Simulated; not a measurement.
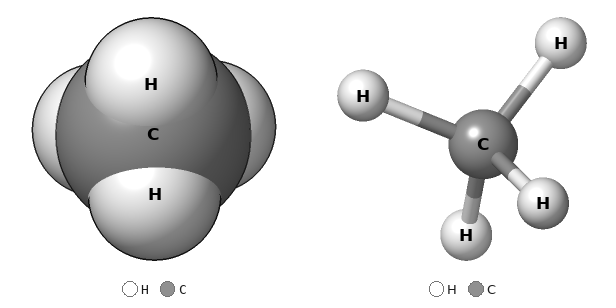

The same structure drawn twice, from different directions.

> What is the molecular formula?

CH₄, 5 atoms: 1 carbon and 4 hydrogen.

> Give the symmetry (Schoenflies symbol).

Td.

More results for the same structure follow; atom numbers are the same in all pictures, views and colours differ. Computed geometry: PBE0-D4/def2-TZVP optimisation.

## Vibrations

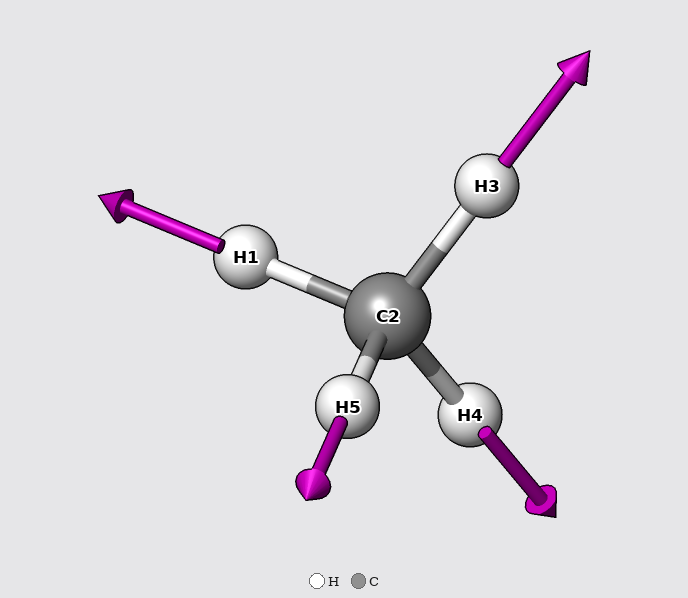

The arrows show one normal mode. Harmonic vibrations computed with RKS PBE0-D4/def2-TZVP at a stationary point of the same level.

> Describe the motion.

Mostly in-phase stretching of 4 C–H bonds.

> Estimate its harmonic wavenumber.

3047 cm⁻¹; it is mode 6 of 9 counted from the lowest.

## Electronic properties

Method: RHF-CCSD(T), frozen core/def2-QZVPP.

> What is the T1 diagnostic?

0.008.

## Charges

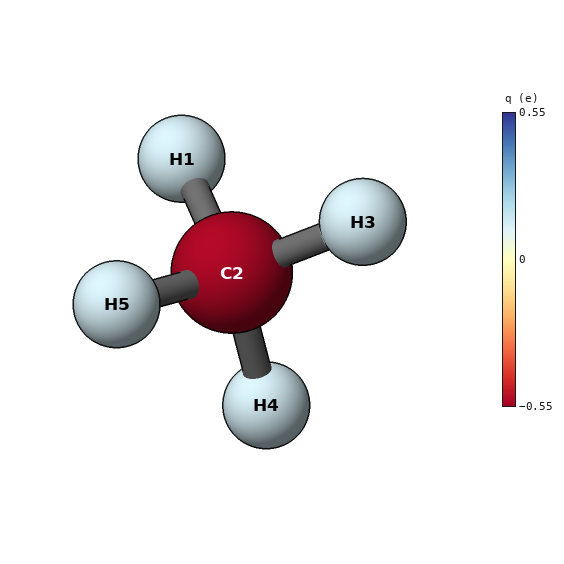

Atoms are coloured by their Mulliken charges. Method: RKS PBE0-D4/def2-TZVP.

Give the Mulliken charges atom by atom.

```csv
atom,value (e)
H1,0.13
C2,−0.53
H3,0.13
H4,0.13
H5,0.13
```

Mulliken values depend strongly on the basis set and can even reverse the polarity of a bond.

Wall-clock times with 5 atoms in the input: PBE0-D4/def2-TZVP relaxation, 0.75 s; PBE0-D4/def2-TZVP vibrational analysis, 2.4 s; CCSD(T)/def2-QZVPP, 3 s. They ran on 4 threads of Arm Neoverse V1. Launch command: `dft run in.yaml --threads 4 --pin off --events-out ev --progress --plain --max-ram 9574MiB`. This isn't a like-for-like benchmark. The hosts were shared with other jobs. The program was a development build.
